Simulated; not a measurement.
**Single-point calculation of Al4Sb3N**

- system: Al4Sb3N (8 atoms in the cell)
- method: DFT, PBE with spin-orbit coupling, plane waves, PAW

The structure was built on a prototype by a generator; it need not be a known phase. The geometry comes from this level: r2SCAN. Figures and captions count atoms from 1; the log counts them from 0 in places.

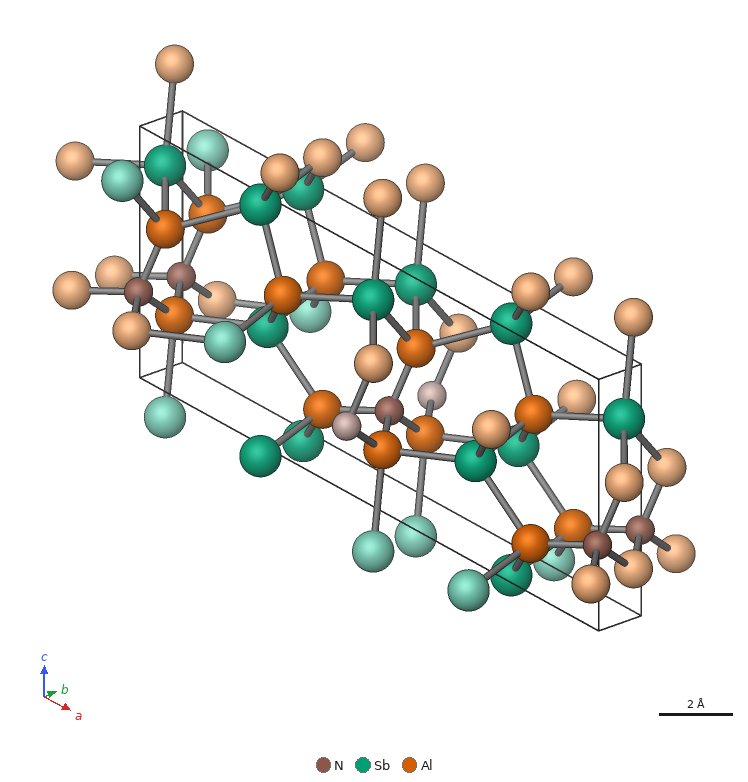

**Figure 1.** The input geometry (ball-and-stick view of the cell 2 times as large as that of the calculation, set on its symmetry axes, seen slightly off an axis; neighbours outside the cell are drawn fainter). An atom can appear more than once, as a periodic image. Near neighbours in the periodic cell (some may lie outside the picture): N has 4 Al at 1.91 to 2.26 Å; Sb has 4 Al at 2.56 to 2.83 Å; Al has 1 N at 1.91 Å and 3 Sb at 2.61 to 2.83 Å; Al has 4 Sb at 2.56 to 2.58 Å; Al has 2 N at 2.26 Å and 2 Sb at 2.68 to 2.83 Å.

### Input file
```yaml
crystal:
  lattice:
    - [7.3600014687, -2.0505363218, 0.0712257845]
    - [7.3600014687, 2.0505363218, 0.0712257845]
    - [-3.1753757983, 0.0, 6.1833091769]
  atoms:
    - { symbol: "N", position: [0.0027749398, 0.0027749398, 0.6617032308] }
    - { symbol: Sb, position: [0.7370938832, 0.7370938832, 0.047446923] }
    - { symbol: Al, position: [0.1480793249, 0.1480793249, 0.8016730475] }
    - { symbol: Al, position: [0.9443730355, 0.9443730355, 0.354019481] }
    - { symbol: Sb, position: [0.4914519455, 0.4914519455, 0.1786763838] }
    - { symbol: Sb, position: [0.2680709314, 0.2680709314, 0.5947031018] }
    - { symbol: Al, position: [0.6874351109, 0.6874351109, 0.3578261411] }
    - { symbol: Al, position: [0.4707208287, 0.4707208287, 0.7539516911] }
kpoints:
  mp_grid: { grid: [6, 6, 4] }
  band_path:
    path:
      - [0.0, 0.0, 0.0]
      - [-0.2742809195, 0.2742809195, 0.0]
      - [0.2742809195, 0.7257190805, 0.0]
      - [0.5, 0.5, 0.0]
      - [0.5, 0.5, -0.5]
      - [0.2512340414, 0.7487659586, -0.5]
      - [-0.2512340414, 0.2512340414, -0.5]
      - [0.0, 0.0, -0.5]
      - [0.0, 0.5, -0.5]
      - [0.1666666667, 0.1666666667, 0.25]
      - [0.0, 0.0, -0.15]
    npoints: 1
hamiltonian:
  xc: pbe
scf:
  occupations: { method: fermi_dirac, width: 0.02 }
  n_extra_bands: 12
magnetization:
  noncollinear: true
  spin_orbit: true
output:
  forces: true
  stress: true
  eigenvalues: true
```

Launched with:
```bash
dft run input.yaml --threads 4 --pin off --max-ram 6451MiB --backend cpu --events-out ev --progress --plain --runs-dir out
```

### The program's output
```
scf.n_extra_bands = 12 over 62 filled bands (N_el = 62.0): the run solves 74 bands
Engine: dft, aarch64-unknown-linux-gnu
Pseudopotentials: kind: paw_fr
Pseudopotential: N, paw_fr, valence charge 5, recommended cutoff 420 eV (normal), N.paw#standard-fr
Pseudopotential: Sb, paw_fr, valence charge 15, recommended cutoff 420 eV (normal), Sb.paw#standard-fr
Pseudopotential: Al, paw_fr, valence charge 3, recommended cutoff 420 eV (normal), Al.paw#standard-fr
Functional definition: PBE
  parameter kappa = 0.804
  parameter beta = 0.06672455060314922
  exchange = pbe_x(kappa = kappa, mu = beta*pi^2/3)
  correlation = pbe_c(beta = beta)
non-collinear run that drives no moment, with spin-orbit: no starting moment large enough to seed its density (crystal.atoms[].spin), no starting occupations that ask for one, no magnetisation constraint and no magnetic field, so the semilocal B_xc is pinned to zero
Crystal: 8 atoms, lattice volume = 187.564 Å³
Basis set: ecut = 420 eV, 3645 PW (Γ), exchange–correlation on 108×108×96 points (8 copies of the dense FFT grid, shifted against one another)
Bands: 74, of which v1, the nominal top of the filled ones, is band 62 counted from 1 (61 counted from 0)
Symmetry: 2 space group operations + 2 with time reversal
Magnetic group: BNS 8.33 (UNI 40), of the structure as read, at distance tolerance 5.7e-5 Å
k-points: 47 of 144 (time reversal used)
Projection manifold: j_resolved (fully-relativistic pseudo-atomic orbitals)
Non-local potential: N, projectors of the file, l = 0: 2, l = 1: 4, l = 2: 2
Non-local potential: Sb, projectors of the file, l = 0: 2, l = 1: 4, l = 2: 4, l = 3: 4
Non-local potential: Al, projectors of the file, l = 0: 2, l = 1: 4, l = 2: 2
PAW form: soft (Blöchl's): semilocal exchange-correlation on the pseudo side does not see the compensation charge
PAW one-centre angular grid: N, 110 points (default); XC on 64 Gauss nodes
PAW one-centre angular grid: Sb, 590 points (default); XC on 96 Gauss nodes
PAW one-centre angular grid: Al, 110 points (default); XC on 64 Gauss nodes
Initial density: superposition of atomic densities (chi_scale 0.1, normalization cell, long waves kept (reshape's long-wave potential 0.10 eV rms))
Initial wavefunctions: pseudopotential atomic-orbital guess
Functional: x = pbe(κ = 0.804, μ = 0.2195149727645171), c = pbe(β = 0.06672455060314922)
SCF iter   1: F=—  HF=-21996.749874 eV  |F-HF|=—  |Δ(HF+E_count)|=         —  Δρ=3.68e-2  dr2=5.26e0  dr2_m=0.00e0 (ungated)  ethr=3.10e-3  |M|=0.00e0 ∫|m|=0.00e0 μB  |m|>n=0.0e0 m-floor=0.0e0 τ_xc=0.0e0  β_m=0.30  ⟨swp⟩=7.0  Hψ=17714  notcnv=0  defer=6
preconditioner: auto → Resta (q_TF=auto, 2.269 Å⁻¹)  ε∞=4.9  [insulator: Δε(μ)=0.141 eV  Ē_g=7.750 eV  σ=0.020 eV  W_gap=0.94  n_scr=38 (ndim 8)  ℏωp=15.3 eV  f_vac=0.000  D(μ)=0.05/eV (n_scr^D=0)  ε∞_Penn≈4.9]
spin=Noncollinear: Resta preconditioning applied to the charge; magnetization (m_x, m_y, m_z) channels mix plain (no charge-response kernel on spin).
SCF iter   2: F=—  HF=-21996.066734 eV  |F-HF|=—  |Δ(HF+E_count)|=   6.83e-1  Δρ=2.68e-2  dr2=2.73e0  dr2_m=0.00e0 (ungated)  ethr=3.10e-3  |M|=0.00e0 ∫|m|=0.00e0 μB  |m|>n=0.0e0 m-floor=0.0e0 τ_xc=0.0e0  β_m=0.65  ⟨swp⟩=2.3  Hψ=4642  notcnv=0  defer=266
preconditioner: auto → Kerker (q_TF=auto, 2.269 Å⁻¹)  [metal: Δε(μ)=0.010 eV  Ē_g=7.665 eV  σ=0.020 eV  W_gap=0.12  n_scr=38 (ndim 8)  ℏωp=15.3 eV  f_vac=0.000  D(μ)=0.64/eV (n_scr^D=0)]
spin=Noncollinear: Kerker preconditioning applied to the charge; magnetization (m_x, m_y, m_z) channels mix plain (no charge-response kernel on spin).
SCF iter   3: F=—  HF=-21995.445068 eV  |F-HF|=—  |Δ(HF+E_count)|=   6.22e-1  Δρ=8.62e-3  dr2=1.83e-1  dr2_m=0.00e0 (ungated)  ethr=3.10e-3  |M|=0.00e0 ∫|m|=0.00e0 μB  |m|>n=0.0e0 m-floor=0.0e0 τ_xc=0.0e0  β_m=0.59  ⟨swp⟩=3.2  Hψ=5185  notcnv=0  defer=262
SCF iter   4: F=—  HF=-21995.422521 eV  |F-HF|=—  |Δ(HF+E_count)|=   2.25e-2  Δρ=3.19e-3  dr2=4.04e-2  dr2_m=0.00e0 (ungated)  ethr=2.96e-4  |M|=0.00e0 ∫|m|=0.00e0 μB  |m|>n=0.0e0 m-floor=0.0e0 τ_xc=0.0e0  β_m=0.80  ⟨swp⟩=2.8  Hψ=5936  notcnv=0  defer=262
SCF iter   5: F=—  HF=-21995.422782 eV  |F-HF|=—  |Δ(HF+E_count)|=   2.61e-4  Δρ=1.21e-3  dr2=8.19e-3  dr2_m=0.00e0 (ungated)  ethr=6.52e-5  |M|=0.00e0 ∫|m|=0.00e0 μB  |m|>n=0.0e0 m-floor=0.0e0 τ_xc=0.0e0  β_m=0.84  ⟨swp⟩=3.1  Hψ=4924  notcnv=0  defer=262
SCF iter   6: F=—  HF=-21995.422307 eV  |F-HF|=—  |Δ(HF+E_count)|=   4.75e-4  Δρ=3.94e-4  dr2=8.12e-4  dr2_m=0.00e0 (ungated)  ethr=1.32e-5  |M|=0.00e0 ∫|m|=0.00e0 μB  |m|>n=0.0e0 m-floor=0.0e0 τ_xc=0.0e0  β_m=0.92  ⟨swp⟩=2.1  Hψ=4531  notcnv=0  defer=262
SCF iter   7: F=—  HF=-21995.422762 eV  |F-HF|=—  |Δ(HF+E_count)|=   4.55e-4  Δρ=1.51e-4  dr2=1.19e-4  dr2_m=0.00e0 (ungated)  ethr=1.31e-6  |M|=0.00e0 ∫|m|=0.00e0 μB  |m|>n=0.0e0 m-floor=0.0e0 τ_xc=0.0e0  β_m=0.96  ⟨swp⟩=2.0  Hψ=4714  notcnv=0  defer=262
SCF iter   8: F=—  HF=-21995.422813 eV  |F-HF|=—  |Δ(HF+E_count)|=   5.16e-5  Δρ=6.39e-5  dr2=2.27e-5  dr2_m=0.00e0 (ungated)  ethr=1.92e-7  |M|=0.00e0 ∫|m|=0.00e0 μB  |m|>n=0.0e0 m-floor=0.0e0 τ_xc=0.0e0  β_m=0.98  ⟨swp⟩=2.6  Hψ=6128  notcnv=0  defer=262
SCF iter   9: F=—  HF=-21995.422834 eV  |F-HF|=—  |Δ(HF+E_count)|=   2.01e-5  Δρ=2.40e-5  dr2=4.10e-6  dr2_m=0.00e0 (ungated)  ethr=3.66e-8  |M|=0.00e0 ∫|m|=0.00e0 μB  |m|>n=0.0e0 m-floor=0.0e0 τ_xc=0.0e0  β_m=0.99  ⟨swp⟩=3.0  Hψ=6552  notcnv=0  defer=262
SCF iter  10: F=—  HF=-21995.422834 eV  |F-HF|=—  |Δ(HF+E_count)|=   3.41e-7  Δρ=7.89e-6  dr2=2.44e-7  dr2_m=0.00e0 (ungated)  ethr=6.62e-9  |M|=0.00e0 ∫|m|=0.00e0 μB  |m|>n=0.0e0 m-floor=0.0e0 τ_xc=0.0e0  β_m=0.99  ⟨swp⟩=2.0  Hψ=4504  notcnv=0  defer=262
SCF iter  11: F=-21995.422834 eV  HF=-21995.422834 eV  |F-HF|=1.02e-8  |Δ(HF+E_count)|=   3.46e-8  Δρ=3.31e-6  dr2=3.43e-8  dr2_m=0.00e0 (ungated)  ethr=1.61e-10  |M|=0.00e0 ∫|m|=0.00e0 μB  |m|>n=0.0e0 m-floor=0.0e0 τ_xc=0.0e0  ⟨swp⟩=13.7  Hψ=16333  notcnv=0
SCF 1 converged in 11 iterations: F = -21995.422834 eV  dr2 = 3.43e-8
  greatest PAW one-centre occupation: 0.995 electrons in one spin orbital (limit 2), on the Sb atom at site 1 (counted from 0), in its partial waves of l = 2
```

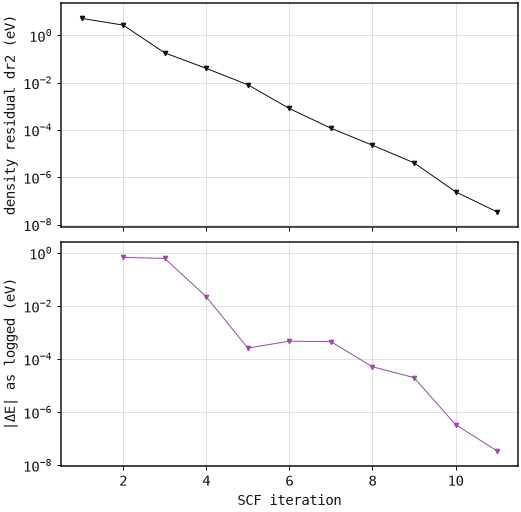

**Figure 2.** Convergence of the self-consistent field: density residual dr2 and size of the energy change against the SCF iteration. The residual falls at every step.

```
NSCF: frozen V_eff on 11 k-points
SCF converged after 11 iterations
Magnetization: |M| = 0.0000 μB,  M = (+0.0000, +0.0000, +0.0000) μB
Absolute magnetization: 0.0000 μB (∫|m|)
  site 0: m = (+0.0000, +0.0000, +0.0000) μB, |m| = 0.0000 μB  (R = 0.79 Å)
  site 1: m = (+0.0000, +0.0000, +0.0000) μB, |m| = 0.0000 μB  (R = 1.06 Å)
  site 2: m = (+0.0000, +0.0000, +0.0000) μB, |m| = 0.0000 μB  (R = 0.79 Å)
  site 3: m = (+0.0000, +0.0000, +0.0000) μB, |m| = 0.0000 μB  (R = 0.79 Å)
  site 4: m = (+0.0000, +0.0000, +0.0000) μB, |m| = 0.0000 μB  (R = 1.06 Å)
  site 5: m = (+0.0000, +0.0000, +0.0000) μB, |m| = 0.0000 μB  (R = 1.06 Å)
  site 6: m = (+0.0000, +0.0000, +0.0000) μB, |m| = 0.0000 μB  (R = 1.06 Å)
  site 7: m = (+0.0000, +0.0000, +0.0000) μB, |m| = 0.0000 μB  (R = 0.93 Å)
Free energy (F): -21995.422834 eV
Harris-Foulkes:  -21995.422834 eV  (|F-HF|=1.02e-8)
Internal energy: -21995.421721 eV  (E = F + TS)
E sigma→0 (E₀):  -21995.422277 eV
Entropy (-TS):   -0.001113 eV (-0.139 meV/atom)
Fermi energy:    7.216040 eV
--- Per-component energies (eV) ---
  E_band       = -567.810113
  E_kinetic    = 843.055114
  E_local      = -5942.301387  (includes V_loc(G=0)·N_el)
  E_nonlocal   = 1178.793768
  E_hartree    = 2679.531497
  E_xc         = -633.284917
  E_vxc        = -479.508568  (∫ρ·V_xc dr)
  E_paw        = -15735.616755  (= ΣΔE_a)
  E_vpaw       = -1526.917019  (= ΣTr[D̂ρ^β])
  E_aug_tail   = 0.000080  (compensation charges beyond the density's cutoff)
  E_ewald      = -4385.599122
  E_smearing   = -0.001113  (= −TS)
  E_closure    = -0.000000  (closes the sum)
  Σ components = -21995.422834   (vs F -21995.422834, Δ=0.00e0)
--- Forces (eV/Å), atoms counted from 1 ---
  atom   1  N     -0.15494748    -0.00000000     0.10939837
  atom   2  Sb     0.17690615     0.00000000     0.04875495
  atom   3  Al    -0.03772273     0.00000000    -0.13140942
  atom   4  Al    -0.10365785     0.00000000     0.07465046
  atom   5  Sb    -0.06078598     0.00000000    -0.15015830
  atom   6  Sb    -0.00473773     0.00000000     0.13350802
  atom   7  Al    -0.03019956    -0.00000000    -0.00262439
  atom   8  Al     0.21515179     0.00000000    -0.08209609
  max |Σ_I F_I| component: 2.36e-5 eV/Å
--- Stress (GPa, compression-positive) ---
        1.450906       0.000000       0.116696
        0.000000       1.405688      -0.000000
        0.116694      -0.000000       1.606164
  P = ⅓ Tr σ = 1.4876 GPa (14.876 kbar)
--- Band table (eV; the first three rows and the last of 47) ---
  k-point 0: bands = ["-21.8893", "-21.8893", "-21.8697", "-21.8697", "-21.8058", "-21.8058", "-21.7805", "-21.7805", "-21.7565", "-21.7565", "-21.7398", "-21.7398", "-20.6564", "-20.6564", "-20.6441", "-20.6441", "-20.6251", "-20.6251", "-20.5709", "-20.5709", "-20.5625", "-20.5625", "-20.5342", "-20.5342", "-20.5260", "-20.5260", "-20.5100", "-20.5100", "-20.4966", "-20.4966", "-7.7738", "-7.7738", "-3.6808", "-3.6808", "-2.2545", "-2.2545", "-1.9604", "-1.9604", "0.7255", "0.7255", "1.2013", "1.2013", "1.6990", "1.6990", "3.0300", "3.0300", "3.8031", "3.8031", "4.5655", "4.5655", "4.9648", "4.9648", "5.6519", "5.6519", "6.3259", "6.3259", "6.7459", "6.7459", "6.8464", "6.8464", "7.3722", "7.3722", "7.7344", "7.7344", "8.8997", "8.8997", "9.0857", "9.0857", "9.5918", "9.5918", "9.7827", "9.7827", "10.4657", "10.4657"]
  k-point 1: bands = ["-21.8893", "-21.8893", "-21.8697", "-21.8697", "-21.8058", "-21.8058", "-21.7804", "-21.7804", "-21.7565", "-21.7565", "-21.7398", "-21.7398", "-20.6564", "-20.6564", "-20.6441", "-20.6441", "-20.6251", "-20.6250", "-20.5709", "-20.5709", "-20.5624", "-20.5624", "-20.5341", "-20.5340", "-20.5261", "-20.5261", "-20.5101", "-20.5100", "-20.4967", "-20.4967", "-7.7677", "-7.7676", "-3.5752", "-3.5740", "-2.4722", "-2.4700", "-2.1494", "-2.1490", "0.9847", "1.0149", "1.4660", "1.5069", "2.3271", "2.3364", "3.0346", "3.0354", "3.1871", "3.2203", "4.3922", "4.4018", "5.1505", "5.1904", "5.7457", "5.7636", "5.8262", "5.8689", "6.2576", "6.2847", "6.6171", "6.7263", "7.0558", "7.1845", "7.3801", "7.3870", "9.0619", "9.0627", "9.4822", "9.4966", "9.7121", "9.7318", "10.1345", "10.1367", "10.5229", "10.5647"]
  k-point 2: bands = ["-21.8893", "-21.8893", "-21.8697", "-21.8697", "-21.8058", "-21.8058", "-21.7804", "-21.7804", "-21.7565", "-21.7565", "-21.7399", "-21.7399", "-20.6564", "-20.6564", "-20.6441", "-20.6441", "-20.6250", "-20.6250", "-20.5709", "-20.5709", "-20.5624", "-20.5624", "-20.5339", "-20.5339", "-20.5261", "-20.5261", "-20.5101", "-20.5101", "-20.4968", "-20.4968", "-7.7615", "-7.7615", "-3.3839", "-3.3839", "-2.8356", "-2.8356", "-2.2261", "-2.2261", "1.3244", "1.3244", "1.9888", "1.9888", "2.3808", "2.3808", "3.0406", "3.0406", "3.7065", "3.7065", "3.8931", "3.8931", "4.6075", "4.6075", "5.0782", "5.0782", "5.8895", "5.8895", "6.3835", "6.3835", "6.6195", "6.6195", "6.8470", "6.8470", "7.4664", "7.4664", "9.0125", "9.0125", "9.3451", "9.3451", "9.9935", "9.9935", "10.3107", "10.3107", "10.4825", "10.4825"]
  k-point 46: bands = ["-21.8893", "-21.8893", "-21.8697", "-21.8697", "-21.8058", "-21.8058", "-21.7804", "-21.7804", "-21.7565", "-21.7565", "-21.7399", "-21.7399", "-20.6564", "-20.6564", "-20.6441", "-20.6441", "-20.6250", "-20.6250", "-20.5709", "-20.5709", "-20.5624", "-20.5624", "-20.5340", "-20.5340", "-20.5261", "-20.5261", "-20.5101", "-20.5101", "-20.4968", "-20.4968", "-7.7615", "-7.7615", "-3.3014", "-3.3014", "-2.8357", "-2.8357", "-2.3781", "-2.3781", "1.4078", "1.4078", "1.7985", "1.7985", "2.9263", "2.9263", "3.0405", "3.0405", "3.3032", "3.3032", "4.1821", "4.1821", "4.6167", "4.6167", "4.8597", "4.8597", "5.8475", "5.8475", "6.2994", "6.2994", "6.7022", "6.7022", "7.0174", "7.0174", "7.6114", "7.6114", "8.6732", "8.6732", "9.2419", "9.2419", "9.5601", "9.5601", "9.9926", "9.9926", "10.6467", "10.6467"]
```

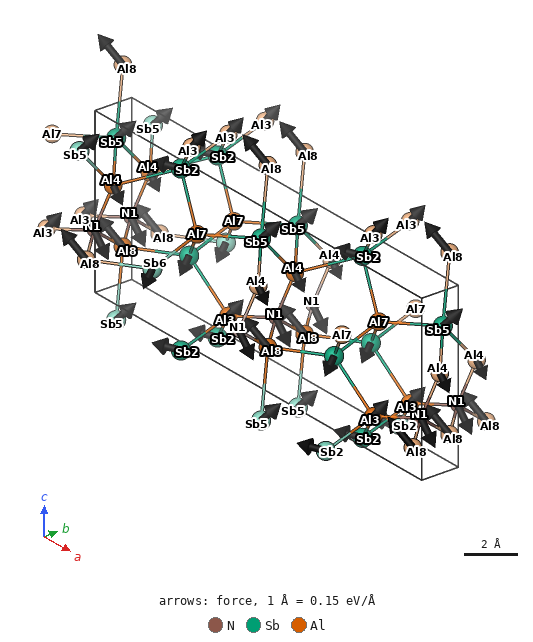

**Figure 3.** Forces on the atoms as black arrows (ball-and-stick view of the cell 2 times as large as that of the calculation, set on its symmetry axes, seen slightly off an axis; neighbours outside the cell are drawn fainter; atoms are numbered from 1 in the order of the input). The largest act on Al8 (0.23 eV/Å); N1 (0.19 eV/Å); Sb2 (0.18 eV/Å); Sb5 (0.16 eV/Å), among others. The geometry is not a stationary point of this energy.

### Key numbers

| quantity | value |
| --- | --- |
| outcome | converged |
| space group (tolerance 0.01 Å) | Cm (8) |
| electrons treated | 62 |
| free energy | −21995.4228 eV |
| Fermi energy | 7.216 eV |
| band gap | none (metallic) |
| net moment of the cell | 0.00 μB |
| integrated absolute moment | 0.00 μB |
| pressure | 1.49 GPa |
| largest force (length of the vector) | 0.230 eV/Å |
| hardware | 4 threads of Arm Neoverse V2, 24 GiB of memory available, shared host |
| wall time | 89 s (CPU time 5.9 min) |
| peak memory | 2 GiB |
